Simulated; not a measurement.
# Charge states of Na_C in C

Na on a C site (Na_C) in C (Fd3̄m), in a supercell of 128 atoms, by PBEsol. Formation energies are given with chemical potentials of the pure elements. Each straight piece belongs to one charge state, whose charge is the slope; dots mark the transition levels.

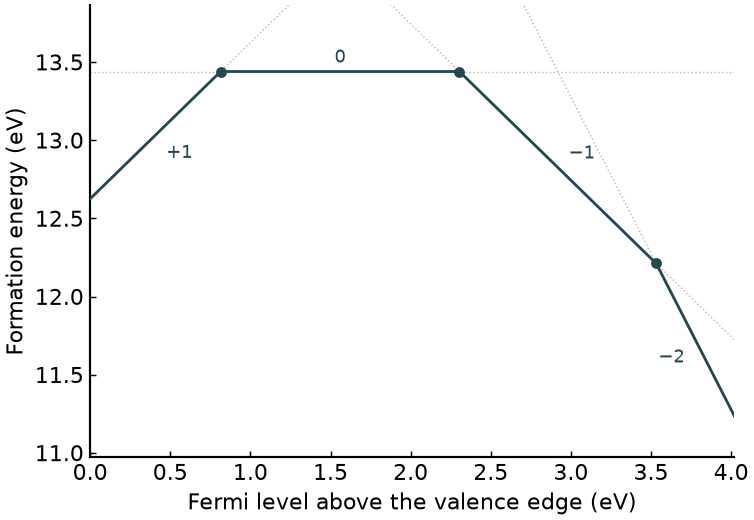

As the Fermi level rises through the gap, the lowest state goes +1 → 0 → −1 → −2. The transition levels are ε(+1/0) = 0.81 eV, ε(0/−1) = 2.30 eV and ε(−1/−2) = 3.53 eV above the valence edge.

Charge states from +1 to −2 were run. The corrections for finite cell size reach 1.33 eV. The gap of 4.02 eV is that of PBEsol, which is as a rule too small; with a hybrid functional levels can move by an eV or more too. The chemical potential of Na is that of the pure element; where a compound with the host's elements holds it more firmly, the true limit is lower, which raises all these energies alike and leaves the levels alone.

Values given without a source come from calculations.

Measured cost of this study's runs, whether or not they are used above, all on 4 threads of Arm Neoverse V2, shared host:

| run | level | formula | atoms | charge | k-mesh | cutoff | runs | wall time |
| --- | --- | --- | --- | --- | --- | --- | --- | --- |
| relaxation of atoms | PBEsol, spin-polarised | NaC127 | 128 | -2 to +1 | 1×1×1 | 420 eV | 5 | 2.8 to 7.7 min each |
| relaxation of atoms | PBEsol | NaC127 | 128 | -1 to +1 | 1×1×1 | 420 eV | 2 | 3.7 to 3.8 min each |
| relaxation of atoms and bands | PBEsol | C | 2 | 0 | 4×4×4 | 420 eV | 1 | 0.49 s |
| SCF and fields at the nuclei, from a saved state | PBEsol, spin-polarised | NaC127 | 128 | -2 to +1 | 2×2×2 | 420 eV | 5 | 3.1 to 6 min each |
| SCF, from a saved state | PBEsol, spin-polarised | NaC127 | 128 | 0 | 2×2×2 | 420 eV | 5 | 3.4 to 7.1 min each |
| SCF, from a saved state | PBEsol | NaC127 | 128 | -1 to +1 | 2×2×2 | 420 eV | 2 | 1.9 to 2.4 min each |
| SCF and bands | PBEsol | C | 2 | 0 | 8×8×8 | 420 eV | 1 | 0.42 s |
| place-levels (post-processing) | PBEsol | NaC127 | 128 | 0 | – | – | 1 | 0.95 s |

Each time is that of one step. Some steps read the files of earlier runs, which need not all be listed here.
